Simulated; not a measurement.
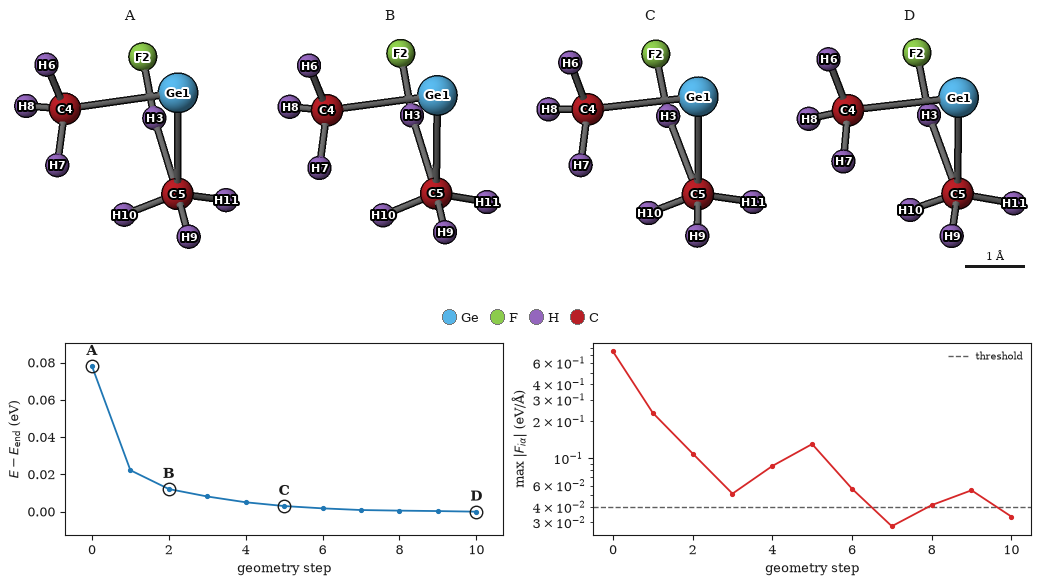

Frames of a constrained relaxation of C2H7FGe, marked on the history of the run. Style: ball-and-stick. Shown from a free direction.

The reaction that was planned forms F2–H3 and breaks Ge1–F2, Ge1–H3 (atoms numbered from 1 in input order).

These are results of an electronic-structure code, RKS PBE0-D4/def2-SVP, not measurements. (held fixed: the distance between atoms 2 (F) and 3 (H), the distance between atoms 1 (Ge) and 2 (F), the distance between atoms 1 (Ge) and 3 (H), counting from 1; force threshold 0.04 eV/Å; at most 150 steps)

> What happens along the run?

Over 10 geometry steps the energy falls by 0.078 eV. The largest force component left free by the constraints goes from 0.74 to 0.034 eV/Å. The largest move after the best rigid fit is that of H9, 0.29 Å. Largest moves by element: H 0.29 Å, F 0.14 Å, Ge 0.08 Å, C 0.06 Å. Some distances before and after: H3–C5 1.476 → 1.546 Å, Ge1–C5 2.187 → 2.122 Å, Ge1–C4 2.037 → 1.994 Å, C4–H7 1.089 → 1.106 Å. Among the angles between lasting bonds that change: Ge1–C5–H10 122.0° → 126.8°, Ge1–C5–H11 117.5° → 113.1°, H9–C5–H11 104.7° → 108.2°. The run took 12 s on 8 threads of Arm Neoverse V1, on a shared host. From step 0 to 2: H9 moves most (0.14 Å), energy −0.066 eV. From step 2 to 5: H10 moves most (0.19 Å), energy −0.009 eV. From step 5 to 10: H atoms move most (0.16 Å), energy −0.003 eV.
